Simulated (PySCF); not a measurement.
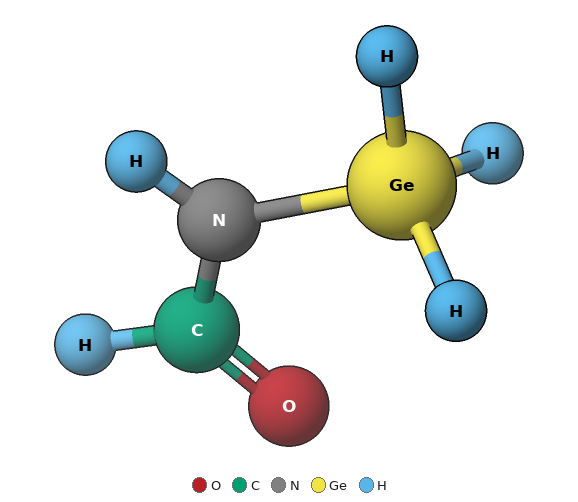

Ball-and-stick drawing of a structure.

The geometry was computed by an optimisation with PBE0-D3(BJ)/def2-SVP. No frequency run is at hand to confirm it as a minimum.

**What is the molecular formula?**

CH₅GeNO, 9 atoms: 1 carbon, 5 hydrogen, 1 germanium, 1 nitrogen and 1 oxygen.

**Name some functional groups or characteristic bonds that it holds.**

Among them: amide.

**Count the bonded pairs by element.**

3 Ge–H, 1 C–O, 1 C–N, 1 Ge–N, 1 C–H, 1 N–H.

**How many atoms are distinct by symmetry?**

8: 1 O, 1 C, 1 N, 1 Ge, 1 H, 1 H, 2 H, 1 H.

**Write the SMILES.**

O=C[NH][GeH3]

Run time: the PBE0-D3(BJ)/def2-SVP geometry optimisation behind this (9 atoms in its input) took 24 s of wall time on one thread of Arm Neoverse V1, with a peak memory of 0.41 GiB. The host was shared with other jobs.
